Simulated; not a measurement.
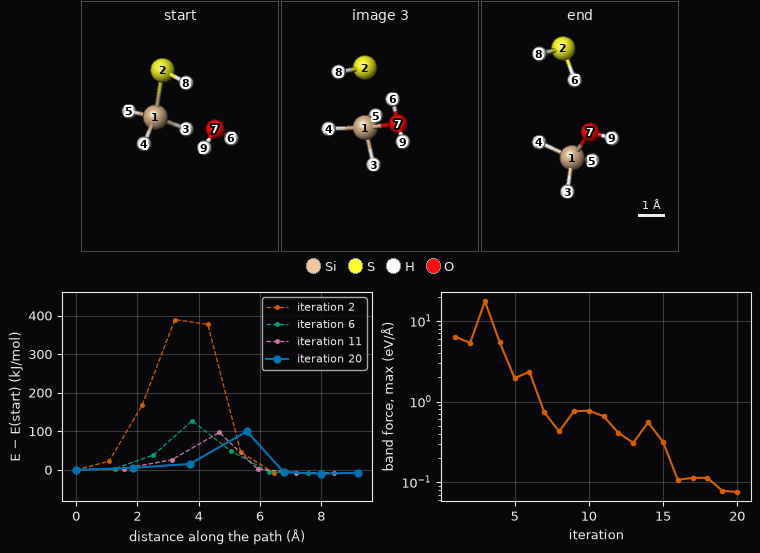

A search for the minimum-energy path of SiH6SO, made up of SiH4S and H2O by the nudged elastic band. Images are numbered from 0 (start) to 6 (end). The plot follows the band through its iterations. A ball-and-stick model, seen from a free direction.

All numbers below come from RKS PBE0-D4/def2-SVP.

The input:
```yaml
crystal:
  periodic: [false, false, false]
  atoms:
    - {symbol: Si, position_ang: [0.836720, 1.069009, 0.160500]}
    - {symbol: S, position_ang: [1.538877, -0.655121, 1.190035]}
    - {symbol: H, position_ang: [0.738854, 0.851148, -1.307080]}
    - {symbol: H, position_ang: [-0.491475, 1.520420, 0.653244]}
    - {symbol: H, position_ang: [1.836579, 2.133836, 0.424441]}
    - {symbol: H, position_ang: [-1.379713, -1.289291, -1.367271]}
    - {symbol: O, position_ang: [-1.404083, -1.377728, -0.411486]}
    - {symbol: H, position_ang: [0.485705, -1.389870, 0.781169]}
    - {symbol: H, position_ang: [-2.161363, -0.862401, -0.123552]}
basis:
  gaussian: {orbitals: def2-SVP}
hamiltonian: {xc: pbe0, dispersion: d4}
neb:
  images: 5
  climbing: true
  max_iterations: 30
  initial_path: idpp
  spring: 500.0
  final_atoms:
    - {symbol: Si, position_ang: [-0.165764, 1.382372, -0.648658]}
    - {symbol: S, position_ang: [1.153216, -2.348644, 1.515790]}
    - {symbol: H, position_ang: [-1.363608, 2.240619, -0.852290]}
    - {symbol: H, position_ang: [0.410105, 1.613112, 0.694175]}
    - {symbol: H, position_ang: [0.830517, 1.711717, -1.702558]}
    - {symbol: H, position_ang: [0.422597, -1.607813, 0.661540]}
    - {symbol: O, position_ang: [-0.571284, -0.221829, -0.686007]}
    - {symbol: H, position_ang: [0.257196, -2.203683, 2.502997]}
    - {symbol: H, position_ang: [-0.972876, -0.565852, -1.484991]}
```

Command:
```bash
dft run in.yaml --threads 2 --pin off --events-out ev --progress --plain --max-ram 4352MiB
```

### How did the profile develop, and is the result final?

The result isn't final. The run hit its time limit after 20 iterations, unconverged. The largest component of the band force went from 6.4 to 0.075 eV/Å. The barrier read from it is provisional, though the highest image hardly moved in the last two iterations. The largest force component is 0.27 eV/Å at the start and 0.56 eV/Å at the end; an end with forces this large is no minimum, and the barrier measured from it can be far off. The settings are unsound (stiff springs), so the numbers of this run aren't to be trusted. The first iteration put the highest image at 619.9 kJ/mol. The energy climbs by 99.9 kJ/mol to image 3 and then falls by 107.2 kJ/mol, so the end point sits at −7.4 kJ/mol. Image 5 lies below both ends, at −9.9 kJ/mol, which may mean an intermediate minimum or an end that is no minimum.

Limits of the set-up: the start holds two separate molecules, 2.2 Å apart at their closest, whose relative position is a soft coordinate.

The run took 2.5 min on 2 threads of Arm Neoverse V2 (shared host).
